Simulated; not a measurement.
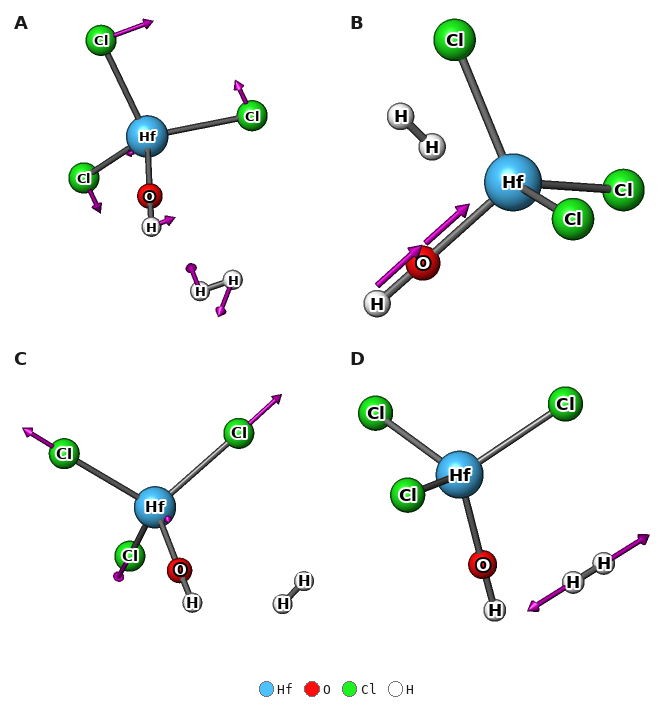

4 normal modes of one molecule or complex, as arrows. Charge 0, singlet. Harmonic vibrations computed with RKS PBE0-D4/def2-TZVP, core potentials on Hf at a stationary point of the same level.

### Match the panels to the wavenumbers 98 cm⁻¹, 376 cm⁻¹, 740 cm⁻¹, 4392 cm⁻¹.

A: 98 cm⁻¹, Cl–Hf–Cl bending
B: 740 cm⁻¹, Hf–O stretching
C: 376 cm⁻¹, in-phase stretching of 3 Hf–Cl bonds
D: 4392 cm⁻¹, H–H stretching

Time and hardware: the PBE0-D4/def2-TZVP vibrational analysis behind this (8 atoms in its input) took 72 s on 8 threads of Arm Neoverse V2. The host was shared with other jobs. The program was a development build.
